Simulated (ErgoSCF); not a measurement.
**One shape, several levels: CH2AlN (AlH2(CN))**

Aim: a comparison of 3 runs (HF/def2-SVP, HF/aug-cc-pVDZ, PBE0/def2-SVP) of CH2AlN (AlH2(CN)). 

Program for the calculation: ErgoSCF 3.8.

### Step 1. The structure to begin with

CH2AlN has 5 atoms, charge 0, and is taken as a singlet. SMILES: `[H][Al]([H])[C]#N`. The shape comes from GFN2-xTB, which is rough for such elements, and wasn't checked as a minimum.

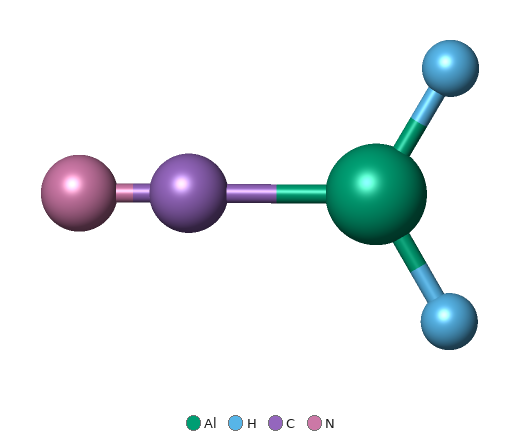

Viewed from a chosen angle; aluminium teal, hydrogen blue, carbon purple, nitrogen pink.

### Step 2. The energy at HF/def2-SVP (run 1)

The input, input.ego:

```
set_nthreads("env")
tmpdir = "."
scf.output_mulliken_pop = 1
scf.max_number_of_iterations = 120
scf.use_diagonalization = 1
basis = "def2-SVP"
molecule_inline
Al   0.66767803   1.16420357   0.01500443
H    3.58588760   1.16860664   0.11100251
H   -0.77524125   3.70354195  -0.04505107
C   -1.19946586  -2.07068630  -0.02787346
N   -2.27883963  -3.96564696  -0.05306351
EOF
run "HF"
```

The basis set def2-SVP is read from a file made from the Basis Set Exchange's data (not shown).

Started as:

```console
$ ergo < input.ego
```

The program printed:

```text
[...]
INSC SCF_general constructor, number of basis functions: 56
[...]
INSC Energy   1 =       -136.16918792028
[...]
INDE E_LUMO =          0.01181696692
[...]
INSC Energy  18 =       -335.24158124786  ( diff     -0.000000000003183 )
[...]
RESC CONVERGED after  18 iterations.
RESC FINAL ENERGY:       -335.24158124786
[...]
INSC SCF: dipole_moment_x [atomic units] =       0.65479829
INSC SCF: dipole_moment_y [atomic units] =       1.14633543
INSC SCF: dipole_moment_z [atomic units] =       0.01431267
[...]
```

Wall time 8.4 s (1 thread of Arm Neoverse V2, shared host); peak memory 0.26 GiB.

### Step 3. A single-point energy at HF/aug-cc-pVDZ (run 2)

The input, job.ego:

```
set_nthreads(1)
molecule_inline
Al     0.66767803     1.16420357     0.01500443
H      3.58588760     1.16860664     0.11100251
H     -0.77524125     3.70354195    -0.04505107
C     -1.19946586    -2.07068630    -0.02787346
N     -2.27883963    -3.96564696    -0.05306351
EOF
scf.use_diagonalization = 1
scf.max_number_of_iterations = 120
basis = "aug-cc-pVDZ"
tmpdir = "."
scf.output_mulliken_pop = 1
run "HF"
```

The basis set aug-cc-pVDZ is read from a file made from the Basis Set Exchange's data (not shown).

Started as:

```console
$ ergo job.ego
```

The program printed:

```text
[...]
INSC SCF_general constructor, number of basis functions: 91
[...]
INSC Energy   1 =        -99.00405420907
[...]
INDE E_LUMO =         -0.00088151821
[...]
INSC Energy  15 =       -335.40413287464  ( diff     -0.000000000000909 )
[...]
RESC CONVERGED after  15 iterations.
RESC FINAL ENERGY:       -335.40413287464
[...]
INSC SCF: dipole_moment_x [atomic units] =       0.70092074
INSC SCF: dipole_moment_y [atomic units] =       1.22707244
INSC SCF: dipole_moment_z [atomic units] =       0.01548209
[...]
```

Wall time 64 s (1 thread of Arm Neoverse V2, shared host); peak memory 0.26 GiB.

### Step 4. The energy at PBE0/def2-SVP (run 3)

The input, job.ego:

```
set_nthreads(1)
molecule_inline Angstrom
Al 0.353320 0.616070 0.007940
H  1.897570 0.618400 0.058740
H  -0.410240 1.959830 -0.023840
C  -0.634730 -1.095760 -0.014750
N  -1.205910 -2.098530 -0.028080
EOF
scf.output_mulliken_pop = 1
basis = "def2-SVP"
XC.sparse_mode = 0
tmpdir = "."
scf.max_number_of_iterations = 120
XC.angint = 41
XC.radint = 1e-11
scf.use_diagonalization = 1
run "PBE0"
```

The basis set def2-SVP is read from a file made from the Basis Set Exchange's data (not shown).

Started as:

```console
$ ergo job.ego
```

The program printed:

```text
[...]
INDF Weighted mixed functional:
[...]
INSC Energy   1 =       -142.05790363419
[...]
INDE E_LUMO =         -0.09183208524
[...]
INSC Energy  23 =       -336.08085856760  ( diff     -0.000000000000398 )
[...]
RESC CONVERGED after  23 iterations.
RESC FINAL ENERGY:       -336.08085856760
[...]
INSC SCF: dipole_moment_x [atomic units] =       0.60590349
INSC SCF: dipole_moment_y [atomic units] =       1.06006770
INSC SCF: dipole_moment_z [atomic units] =       0.01330247
[...]
```

It took 14 s on 1 thread of Arm Neoverse V2, shared host; peak memory 0.26 GiB.

### Step 5. All runs side by side

```tsv
run	level	integration grid	radint	energy (Eh)	dipole moment (D)	wall time
1	HF/def2-SVP	–	–	-335.241581	3.36	8.4 s
2	HF/aug-cc-pVDZ	–	–	-335.404133	3.59	64 s
3	PBE0/def2-SVP	Turbo	1e-11	-336.080859	3.10	14 s
```

### Step 6. Summary of results

| quantity | value |
| --- | --- |
| run 3: total energy | -336.08086 Eh |
| run 3: dipole moment | 3.10 D |

**Reading.** The dipole moment (its size) runs from 3.10 D (PBE0/def2-SVP) to 3.59 D (HF/aug-cc-pVDZ). The two ends differ in method and basis. All runs together took 87 s, the longest 64 s.
